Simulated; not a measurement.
# Electronic density of states of free surface of ionic liquid BMIM+ methanesulfonate at 350 K

Free surface of ionic liquid BMIM+ methanesulfonate at 350 K. The cell, 132 atoms, is a snapshot of molecular dynamics with a classical force field. Calculated with the PBE functional (a plane-wave cutoff of 420 eV and the Γ point alone). The curves show what each element contributes.

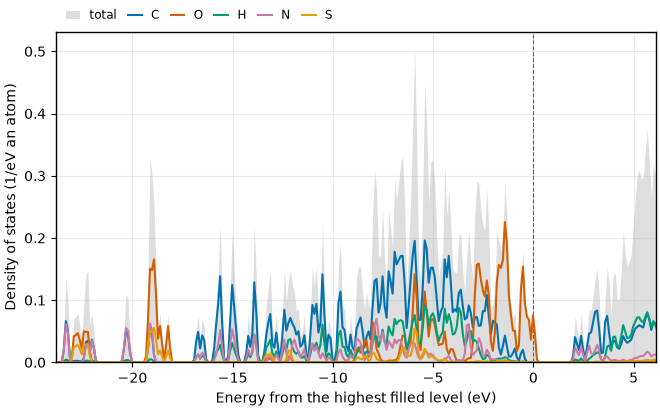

Filled and empty levels are 2.1 eV apart. Only the Γ point was run; other k-points may narrow this a little. The uppermost 1.5 eV of filled states are mostly O p (about 85 %). Above the gap the curves fall short of the total, since atomic orbitals describe the empty states only in part. PBE as a rule gives too small a gap. This cell is one sample of the disorder; single levels at the edges of the gap, and with them its width, differ from sample to sample.

Cost of the run (SCF and DOS, PBE+D4, H18C9SN2O3, 132 atoms, k-mesh 1×1×1, cutoff 420 eV): 24 s of wall time on 4 threads of Intel Xeon Platinum 8375C at 2.90GHz (Ice Lake), shared host.
